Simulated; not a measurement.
# ClH7N2Si2: molecular dynamics, part 2 of 3

The plan is to follow the molecule's vibrations and see whether its bonds hold. The start is relaxed first. Runs: 100 steps of 0.5 fs under a Nosé-Hoover thermostat at 2000 K; 100 steps of 0.5 fs at constant energy, with velocities drawn for 700 K; 100 steps of 1 fs at constant energy, with velocities drawn for 100 K. SMILES of the start: N[Si](N)([SiH3])Cl.

RKS PBE/def2-SVP. The steps go on from the part before.

### 6 Positions and forces

Extended XYZ, with forces in eV/Å:

```xyz
12
time_fs=6.0 T=1386 dE=0.7967
Si    0.016   -0.156   -0.095   -0.695    1.524   -0.541
Cl   -0.395   -0.199    1.981    0.131   -0.155    0.005
N     1.622    0.058   -0.646   -0.296   -1.292   -0.140
H     1.977   -0.907   -0.802    0.937    0.832    0.218
H     2.204    0.834   -0.323    0.326   -0.453   -0.116
Si   -1.035    1.940   -0.743   -0.165   -1.476    0.941
H    -2.220    1.655    0.153   -0.488    0.458   -0.485
H    -0.413    3.154   -0.178    0.412    0.376    0.127
H    -1.236    2.107   -2.209   -0.289    0.033   -0.196
N    -0.474   -1.744   -0.658   -2.815   -1.252   -1.033
H    -1.393   -2.076   -0.226    1.456    0.518    0.566
H    -0.865   -1.940   -1.635    1.486    0.887    0.655
12
time_fs=12.5 T=1077 dE=1.2013
Si    0.015   -0.189   -0.099   -0.731    0.669   -0.716
Cl   -0.436   -0.179    1.975    0.300   -0.234   -0.047
N     1.578    0.102   -0.702    2.115   -1.387   -0.628
H     1.956   -0.767   -1.188   -0.064    1.090    0.931
H     2.322    0.617   -0.193   -0.443   -0.240   -0.411
Si   -1.002    1.983   -0.722   -1.126   -0.919    1.572
H    -2.117    1.617    0.413    0.356    0.942   -1.366
H    -0.325    3.285   -0.185   -0.132   -0.829   -0.412
H    -1.489    2.179   -2.182    0.107   -0.072    0.740
N    -0.413   -1.874   -0.643    1.040    2.071    0.529
H    -1.126   -2.055    0.048   -0.967   -0.833    0.242
H    -0.808   -1.842   -1.579   -0.455   -0.258   -0.436
12
time_fs=19.0 T=904 dE=1.4343
Si    0.003   -0.211   -0.114   -0.254    0.001   -0.914
Cl   -0.475   -0.161    1.967    0.542   -0.201   -0.183
N     1.577    0.124   -0.766    0.912    0.716    0.904
H     2.037   -0.511   -1.386    0.031   -1.327   -0.839
H     2.353    0.372   -0.149   -0.074    0.594    0.426
Si   -0.982    2.011   -0.683    0.281   -1.808   -0.532
H    -1.998    1.906    0.282   -1.778    0.213    1.460
H    -0.222    3.196   -0.314    0.834    0.556    0.078
H    -1.722    2.230   -1.950    0.096    0.002   -0.580
N    -0.351   -1.956   -0.611    0.537    2.336    1.366
H    -0.941   -2.236    0.203   -0.343   -0.355   -1.078
H    -0.809   -1.839   -1.516   -0.783   -0.726   -0.108
12
time_fs=25.0 T=853 dE=1.5119
Si   -0.012   -0.232   -0.139    0.067    0.260   -0.464
Cl   -0.505   -0.147    1.959    0.759   -0.155   -0.424
N     1.611    0.145   -0.816   -0.263   -0.233    0.674
H     2.000   -0.459   -1.574   -0.298    0.098    0.843
H     2.303    0.292   -0.063    0.124    0.000   -0.434
Si   -0.968    2.018   -0.646   -1.904    0.075    1.147
H    -2.226    2.276    0.395    1.494   -0.252   -0.717
H     0.065    3.174   -0.445   -0.477   -0.788   -0.177
H    -1.872    2.267   -1.858    0.721   -0.158   -0.184
N    -0.286   -1.974   -0.563   -2.615   -0.205   -0.852
H    -0.903   -2.551    0.084    1.005    0.983    0.102
H    -0.980   -2.058   -1.384    1.387    0.376    0.488
12
time_fs=31.0 T=907 dE=1.4560
Si   -0.026   -0.248   -0.170    0.479    0.598    0.068
Cl   -0.527   -0.135    1.946    0.803   -0.182   -0.474
N     1.636    0.167   -0.845   -1.550   -0.334    0.636
H     1.907   -0.481   -1.616    0.150    0.138    0.885
H     2.314    0.227   -0.073    0.372   -0.160   -0.401
Si   -0.974    2.022   -0.597   -0.859   -0.129   -0.146
H    -2.074    2.570    0.359    0.765   -0.457   -0.003
H     0.244    2.952   -0.618   -0.368   -0.311    0.087
H    -1.806    2.254   -1.854    0.488   -0.210   -0.188
N    -0.260   -1.985   -0.529    0.202    0.991   -0.471
H    -0.669   -2.651    0.102   -0.072   -0.162    1.742
H    -0.882   -2.192   -1.286   -0.411    0.217   -1.735
12
time_fs=37.5 T=839 dE=1.5686
Si   -0.035   -0.258   -0.202    0.488    0.912    0.646
Cl   -0.544   -0.123    1.927    0.772   -0.299   -0.364
N     1.623    0.187   -0.849   -0.818    0.141    1.075
H     1.881   -0.552   -1.482    0.005   -1.007   -0.952
H     2.426    0.129   -0.210   -0.108    0.443    0.530
Si   -0.988    2.021   -0.549    0.752   -1.321   -1.510
H    -1.732    2.818    0.424   -0.534    0.055    0.654
H     0.357    2.610   -0.781    0.287    0.306    0.279
H    -1.576    2.168   -1.926   -0.349    0.033   -0.012
N    -0.254   -1.990   -0.505   -0.104    0.827    0.417
H    -0.318   -2.563    0.390   -0.472    0.521   -1.761
H    -0.688   -2.236   -1.416    0.081   -0.612    0.998
12
time_fs=44.0 T=517 dE=2.0052
Si   -0.037   -0.255   -0.226   -0.122    1.433    1.018
Cl   -0.551   -0.115    1.903    0.740   -0.384   -0.248
N     1.596    0.189   -0.839    0.490   -1.973   -0.354
H     1.786   -0.697   -1.403   -0.091    0.891    0.393
H     2.451    0.178   -0.241   -0.662    0.469    0.103
Si   -0.992    2.004   -0.520    1.203    0.146   -0.552
H    -1.562    3.005    0.659    0.272   -1.335   -1.392
H     0.502    2.373   -0.822   -0.851    0.277    0.537
H    -1.457    2.099   -1.985   -0.502    0.357    0.613
N    -0.252   -1.958   -0.486   -0.378   -0.436   -0.647
H    -0.101   -2.463    0.410   -0.383   -0.109   -0.771
H    -0.481   -2.512   -1.353    0.284    0.664    1.301
12
time_fs=50.0 T=468 dE=2.0925
Si   -0.041   -0.234   -0.235   -0.686    1.284    0.941
Cl   -0.550   -0.110    1.879    0.695   -0.323    0.019
N     1.573    0.156   -0.832   -0.583   -0.620   -0.015
H     1.719   -0.737   -1.320    1.041   -0.050    0.141
H     2.329    0.387   -0.180    0.091   -0.001   -0.159
Si   -0.981    1.986   -0.502    0.968   -2.607   -2.406
H    -1.368    2.815    0.534   -1.351    1.275    1.936
H     0.434    2.262   -0.696    0.930    0.730   -0.079
H    -1.526    2.153   -1.871   -0.543    0.419   -0.231
N    -0.253   -1.925   -0.477   -0.434    0.406   -0.022
H    -0.036   -2.463    0.328    0.212   -0.237    2.018
H    -0.289   -2.673   -1.123   -0.341   -0.275   -2.143
```

Reading of run 1. Against a set 2000 K the second half averages 717 K with a spread of 165 K; 144 meV/atom has gone into potential energy, and a thermostat that acts over some 100 fs has not made it up in 50 fs. The conserved energy strays from its start by at most 0.37 meV/atom, 0.4 % of the mean kinetic energy, which is good for a step of 0.5 fs. The bonding pattern survives the run.

### 7 Run 2

100 steps of 0.5 fs at constant energy, with velocities drawn for 700 K, from the relaxed start.

input.yaml

```yaml
crystal:
  periodic: [false, false, false]
  atoms:
    - { symbol: Si, position_ang: [0.009267, -0.108832, -0.097211] }
    - { symbol: Cl, position_ang: [-0.354743, -0.218628, 1.987501] }
    - { symbol: "N", position_ang: [1.662417, -0.008499, -0.595606] }
    - { symbol: H, position_ang: [2.272343, -0.811306, -0.41109] }
    - { symbol: H, position_ang: [2.170944, 0.872902, -0.490022] }
    - { symbol: Si, position_ang: [-1.06662, 1.883887, -0.749793] }
    - { symbol: H, position_ang: [-2.495307, 1.863117, -0.273539] }
    - { symbol: H, position_ang: [-0.387987, 3.093806, -0.156464] }
    - { symbol: H, position_ang: [-1.075633, 2.047172, -2.250089] }
    - { symbol: "N", position_ang: [-0.571444, -1.636706, -0.683431] }
    - { symbol: H, position_ang: [-1.400672, -2.044497, -0.245723] }
    - { symbol: H, position_ang: [-0.557166, -1.813315, -1.691435] }
basis:
  gaussian: { orbitals: def2-SVP }
hamiltonian:
  xc: pbe
md:
  timestep: 0.5
  n_steps: 100
  ensemble: nve
  temperature: 700.0
  initial_velocities: maxwell_boltzmann
  seed: 840289
```

The run is started by

```
$ dft run input.yaml --threads 2 --pin off --max-ram 3072MiB --backend cpu --events-out ev --progress --plain --runs-dir out
```

Standard output, cut to the lines that bear on the results:

```text
Warning: RAYON_NUM_THREADS=2 ignored (pool sized by the plan → 2); use --threads N
[...]
Functional definition: PBE
[...]
1337 factors; their error is unknown
[...]
mean field -31346.53636089 eV, -1151.9639638171 hartree, gradient 2.5e-5 eV, S^2 0.000000; 0 other end points of the search recorded, 0 dependent functions left out
[...]
reference -31346.53640151 eV, -1151.9639653100 hartree; 33, 33 occupied and 84, 84 virtual orbitals, 1337 factors
[...]
md step    36: t =    18.00 fs  T =   397.6 K  F+E_penalty+E_count = -31346.14304139 eV  E_kin = 0.513991 eV  conserved = -31345.62905074 eV  (31 SCF iters)
[...]
md step    47: t =    23.50 fs  T =   484.7 K  F+E_penalty+E_count = -31346.25765459 eV  E_kin = 0.626513 eV  conserved = -31345.63114128 eV  (29 SCF iters)
md step    48: t =    24.00 fs  T =   459.7 K  F+E_penalty+E_count = -31346.22477679 eV  E_kin = 0.594211 eV  conserved = -31345.63056572 eV  (30 SCF iters)
```

### 8 The output, continued: dynamics from the start

Output, continued, cut to the lines that bear on the results:

```text
md step    49: t =    24.50 fs  T =   415.3 K  F+E_penalty+E_count = -31346.16637682 eV  E_kin = 0.536795 eV  conserved = -31345.62958193 eV  (30 SCF iters)
[...]
md step    62: t =    31.00 fs  T =   250.1 K  F+E_penalty+E_count = -31345.95013488 eV  E_kin = 0.323228 eV  conserved = -31345.62690701 eV  (30 SCF iters)
[...]
Atom 8 at    -0.721311     2.665231    -1.824647 Å, force     0.017252    -0.420966     0.328417 eV/Å
Atom 9 at    -0.592516    -1.667940    -0.872085 Å, force     1.244919     2.729838     2.872730 eV/Å
Atom 10 at    -1.560092    -1.687473    -0.815988 Å, force    -2.689475    -0.899961    -0.399258 eV/Å
Atom 11 at    -0.098317    -2.143904    -1.557831 Å, force     1.018045    -1.229567    -1.844785 eV/Å
Dipole moment:     0.171089    -0.250050    -0.432019 e Å
```

It took 6.6 min on 2 threads of Intel Xeon Platinum 8259CL at 2.50GHz (Skylake/Cascade Lake), shared host; peak memory 0.18 GiB.

### 9 What the atoms did

One step in 8; energies are changes from step 0:

```
time (fs)  T (K)  potential energy change (meV/atom)  total energy change (meV/atom)
      0.0    700                                 0.0                            0.00
      4.0    524                                19.0                            0.09
      8.0    352                                37.8                            0.28
     12.0    302                                43.2                            0.38
     16.0    321                                41.2                            0.32
     20.0    443                                27.8                            0.15
     24.0    460                                26.0                            0.08
     28.0    295                                43.7                            0.16
     32.0    336                                39.4                            0.16
     36.0    321                                41.2                            0.34
     40.0    375                                35.4                            0.34
     44.0    318                                41.4                            0.25
     48.0    255                                47.9                            0.04
     50.0     97                                65.4                            0.43
```

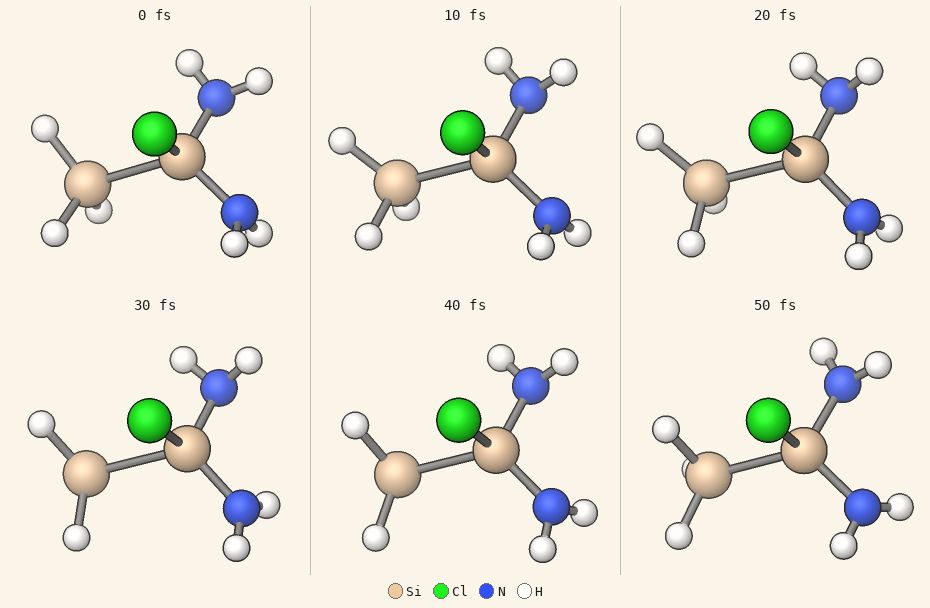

The system at six times, viewed from a chosen angle. Sticks join atoms within a bonding distance in each frame.

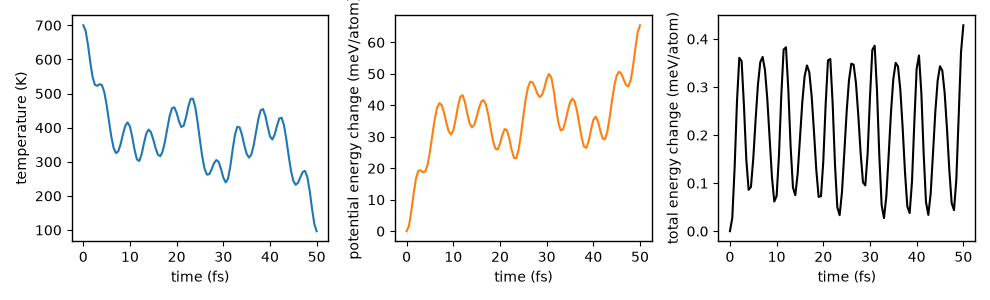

Traces against time; each panel has its own scale.

### 10 Frames from the trajectory

Extended XYZ, with forces in eV/Å:

```xyz
12
time_fs=6.0 T=374 dE=0.4249
Si   -0.026   -0.138   -0.089    2.067    0.038   -1.157
Cl   -0.344   -0.183    1.980   -0.157   -0.219    0.211
N     1.712   -0.016   -0.601   -0.333   -1.022    0.879
H     2.364   -0.772   -0.233   -0.992    0.771   -0.492
H     2.208    0.871   -0.448   -0.264    0.093   -0.001
Si   -1.061    1.883   -0.727   -0.359    0.897    0.022
H    -2.506    1.827   -0.294   -0.049   -0.216   -0.095
H    -0.644    3.220   -0.017    0.160   -0.847   -0.462
H    -1.071    2.079   -2.249    0.096   -0.003    0.418
N    -0.584   -1.670   -0.745   -0.741    0.343    0.642
H    -1.463   -1.945   -0.199    1.207   -0.126   -1.565
H    -0.455   -1.917   -1.771   -0.635    0.290    1.599
12
time_fs=12.5 T=322 dE=0.4918
Si   -0.036   -0.168   -0.095    2.272    0.435   -1.333
Cl   -0.334   -0.147    1.975   -0.164   -0.354    0.232
N     1.741   -0.032   -0.590   -2.533    0.630   -0.031
H     2.319   -0.696   -0.117    0.789   -1.049    0.544
H     2.151    0.893   -0.408   -0.151    0.061   -0.017
Si   -1.060    1.890   -0.701   -1.117   -1.095    0.017
H    -2.531    1.710   -0.354    0.071   -0.201   -0.143
H    -0.838    3.134    0.017    0.716    0.749    0.506
H    -1.030    2.122   -2.158    0.135    0.154   -0.571
N    -0.596   -1.682   -0.784    0.919    1.508    1.867
H    -1.468   -2.001   -0.447   -1.571   -0.622    0.778
H    -0.489   -2.004   -1.707    0.635   -0.215   -1.850
12
time_fs=19.0 T=457 dE=0.3152
Si   -0.016   -0.192   -0.120    0.981    0.760   -0.542
Cl   -0.325   -0.115    1.972   -0.117   -0.401    0.008
N     1.720   -0.052   -0.564   -1.040   -0.187    0.522
H     2.304   -0.703   -0.009    0.020    0.165   -0.221
H     2.034    0.914   -0.370    0.061   -0.315   -0.061
Si   -1.073    1.887   -0.676   -0.265    0.074   -0.438
H    -2.531    1.526   -0.463    0.043    0.177   -0.002
H    -0.796    3.176    0.152    0.058   -0.741   -0.354
H    -0.941    2.210   -2.184    0.003   -0.027    0.585
N    -0.613   -1.682   -0.797   -0.289   -0.339   -0.252
H    -1.536   -2.096   -0.626    0.051    0.373    0.546
H    -0.395   -1.987   -1.757    0.494    0.460    0.208
12
time_fs=25.0 T=363 dE=0.4390
Si    0.015   -0.205   -0.149   -1.589    0.661    0.642
Cl   -0.319   -0.090    1.969   -0.071   -0.390   -0.166
N     1.674   -0.078   -0.531    1.451   -0.799    0.488
H     2.319   -0.689    0.039   -0.617    0.484   -0.697
H     1.959    0.889   -0.352    0.251    0.177   -0.143
Si   -1.090    1.882   -0.657    0.233   -1.001   -0.307
H    -2.519    1.411   -0.567   -0.109    0.377    0.149
H    -0.715    3.046    0.210   -0.118   -0.030    0.179
H    -0.853    2.295   -2.077   -0.023    0.119   -0.227
N    -0.633   -1.685   -0.811    0.123   -0.017   -0.555
H    -1.607   -2.089   -0.647    1.695    0.714   -0.569
H    -0.148   -1.829   -1.750   -1.226   -0.295    1.205
12
time_fs=31.0 T=250 dE=0.5862
Si    0.027   -0.209   -0.171   -3.004    0.758    1.310
Cl   -0.313   -0.068    1.965   -0.097   -0.398   -0.286
N     1.651   -0.107   -0.494    1.128    1.179   -1.271
H     2.294   -0.674   -0.001    1.111   -1.179    0.756
H     1.950    0.868   -0.389    0.213    0.024   -0.191
Si   -1.104    1.866   -0.644    0.550   -0.973   -0.570
H    -2.541    1.419   -0.623   -0.113    0.360    0.160
H    -0.664    2.899    0.329   -0.191    0.220    0.317
H    -0.775    2.413   -2.012   -0.137    0.009   -0.062
N    -0.632   -1.674   -0.824    2.253    1.830    1.920
H    -1.537   -2.012   -0.750   -2.358   -0.867    0.040
H    -0.131   -1.810   -1.653    0.645   -0.963   -2.122
12
time_fs=37.5 T=425 dE=0.3570
Si    0.003   -0.202   -0.177   -0.614    1.107    1.019
Cl   -0.308   -0.049    1.958   -0.212   -0.463   -0.288
N     1.675   -0.129   -0.472    1.220    0.201   -0.306
H     2.344   -0.781   -0.014   -0.450    0.474   -0.268
H     2.031    0.843   -0.492    0.119   -0.552    0.062
Si   -1.111    1.837   -0.635    0.521    0.553    0.143
H    -2.599    1.560   -0.626    0.106    0.112    0.054
H    -0.694    2.790    0.525   -0.355   -0.388   -0.648
H    -0.744    2.535   -1.955   -0.174   -0.235    0.319
N    -0.604   -1.648   -0.826   -0.630   -1.884   -1.803
H    -1.594   -1.958   -0.882    0.520    0.499    0.559
H    -0.189   -1.998   -1.733   -0.051    0.577    1.158
12
time_fs=44.0 T=318 dE=0.4973
Si   -0.030   -0.182   -0.169    1.960    0.086    0.141
Cl   -0.305   -0.035    1.947   -0.286   -0.489   -0.078
N     1.721   -0.144   -0.464   -0.461   -0.872    0.086
H     2.357   -0.865   -0.038   -0.773    0.769   -0.354
H     2.198    0.745   -0.581    0.129    0.236    0.082
Si   -1.113    1.812   -0.626   -0.712    0.036   -0.181
H    -2.624    1.739   -0.609    0.062   -0.320   -0.104
H    -0.829    2.599    0.564    0.348    0.709    0.646
H    -0.762    2.596   -1.829    0.235    0.163   -0.521
N    -0.585   -1.653   -0.851   -1.976   -1.147   -0.833
H    -1.655   -1.777   -0.847    1.905   -0.008   -0.058
H    -0.155   -2.137   -1.688   -0.432    0.835    1.175
12
time_fs=50.0 T=97 dE=0.7852
Si   -0.037   -0.162   -0.160    2.676   -1.086   -0.516
Cl   -0.305   -0.028    1.936   -0.281   -0.510    0.163
N     1.745   -0.159   -0.465   -2.093    0.982   -0.770
H     2.289   -0.883   -0.059    0.640   -1.179    0.700
H     2.344    0.651   -0.624   -0.302    0.260    0.060
Si   -1.121    1.794   -0.619   -0.270    1.929    0.319
H    -2.626    1.802   -0.626   -0.075   -0.443   -0.152
H    -0.871    2.583    0.696    0.115   -0.133   -0.761
H    -0.721    2.665   -1.825    0.017   -0.421    0.328
N    -0.593   -1.668   -0.872    1.245    2.730    2.873
H    -1.560   -1.688   -0.816   -2.689   -0.900   -0.399
H    -0.098   -2.144   -1.558    1.018   -1.230   -1.845
```

Reading of run 2. The temperature starts at 700 K and averages 317 K in the second half, where it ranges from 97 to 455 K. About half is expected from a start at a minimum: kinetic energy passes into potential energy until both shares match. The total energy strays from its start by at most 0.43 meV/atom, 1.1 % of the mean kinetic energy, so a step of 0.5 fs is short enough over this time. The bonding pattern survives the run.

### 11 Run 3

100 steps of 1 fs at constant energy, with velocities drawn for 100 K, starting from the last frame of an earlier run, with new velocities.

input.yaml

```yaml
crystal:
  periodic: [false, false, false]
  atoms:
    - { symbol: Si, position_ang: [-0.037165, -0.161809, -0.160197] }
    - { symbol: Cl, position_ang: [-0.305549, -0.027808, 1.936233] }
    - { symbol: "N", position_ang: [1.745094, -0.158759, -0.464777] }
    - { symbol: H, position_ang: [2.289163, -0.883124, -0.059315] }
    - { symbol: H, position_ang: [2.343867, 0.651412, -0.624117] }
    - { symbol: Si, position_ang: [-1.121245, 1.79445, -0.618613] }
    - { symbol: H, position_ang: [-2.626296, 1.801785, -0.626357] }
    - { symbol: H, position_ang: [-0.87099, 2.583024, 0.696412] }
    - { symbol: H, position_ang: [-0.721311, 2.665231, -1.824647] }
    - { symbol: "N", position_ang: [-0.592516, -1.66794, -0.872085] }
    - { symbol: H, position_ang: [-1.560092, -1.687473, -0.815988] }
    - { symbol: H, position_ang: [-0.098317, -2.143904, -1.557831] }
basis:
  gaussian: { orbitals: def2-SVP }
hamiltonian:
  xc: pbe
md:
  timestep: 1.0
  n_steps: 100
  ensemble: nve
  temperature: 100.0
  initial_velocities: maxwell_boltzmann
  seed: 16986
```

The run is started by

```
$ dft run input.yaml --threads 2 --pin off --max-ram 3072MiB --backend cpu --events-out ev --progress --plain --runs-dir out
```

Standard output, cut to the lines that bear on the results:

```text
Warning: RAYON_NUM_THREADS=2 ignored (pool sized by the plan → 2); use --threads N
[...]
[... 1 set-up line as earlier in the session ...]
[...]
1337 factors; their error is unknown
[...]
mean field -31345.75117491 eV, -1151.9351087647 hartree, gradient 2.1e-5 eV, S^2 0.000000; 0 other end points of the search recorded, 0 dependent functions left out
[...]
reference -31345.75121486 eV, -1151.9351102329 hartree; 33, 33 occupied and 84, 84 virtual orbitals, 1337 factors
[...]
md step    36: t =    36.00 fs  T =   328.7 K  F+E_penalty+E_count = -31346.06291487 eV  E_kin = 0.424903 eV  conserved = -31345.63801204 eV  (29 SCF iters)
[...]
md step    47: t =    47.00 fs  T =   322.0 K  F+E_penalty+E_count = -31346.04041645 eV  E_kin = 0.416191 eV  conserved = -31345.62422534 eV  (29 SCF iters)
md step    48: t =    48.00 fs  T =   398.7 K  F+E_penalty+E_count = -31346.14904002 eV  E_kin = 0.515366 eV  conserved = -31345.63367367 eV  (29 SCF iters)
```

### 12 The output, continued: dynamics from the last frame of an earlier run

Output, continued, cut to the lines that bear on the results:

```text
md step    49: t =    49.00 fs  T =   470.5 K  F+E_penalty+E_count = -31346.24878793 eV  E_kin = 0.608151 eV  conserved = -31345.64063716 eV  (29 SCF iters)
[...]
md step    62: t =    62.00 fs  T =   287.2 K  F+E_penalty+E_count = -31346.00010280 eV  E_kin = 0.371271 eV  conserved = -31345.62883194 eV  (30 SCF iters)
[...]
Atom 8 at    -1.271232     1.555601    -2.198253 Å, force    -0.132687     0.158120    -0.268972 eV/Å
Atom 9 at    -0.571506    -1.614330    -0.633964 Å, force    -2.108114    -0.991500    -1.780186 eV/Å
Atom 10 at    -1.246061    -2.207436    -0.063495 Å, force     1.124558     1.122162    -0.370574 eV/Å
Atom 11 at    -1.079905    -1.509144    -1.574957 Å, force     0.951068    -0.275274     1.216999 eV/Å
Dipole moment:     0.214247    -0.082664    -0.477633 e Å
```

Wall time 6.7 min (2 threads of Intel Xeon Platinum 8259CL at 2.50GHz (Skylake/Cascade Lake), shared host); peak memory 0.18 GiB.

[end of part 2 of 3]
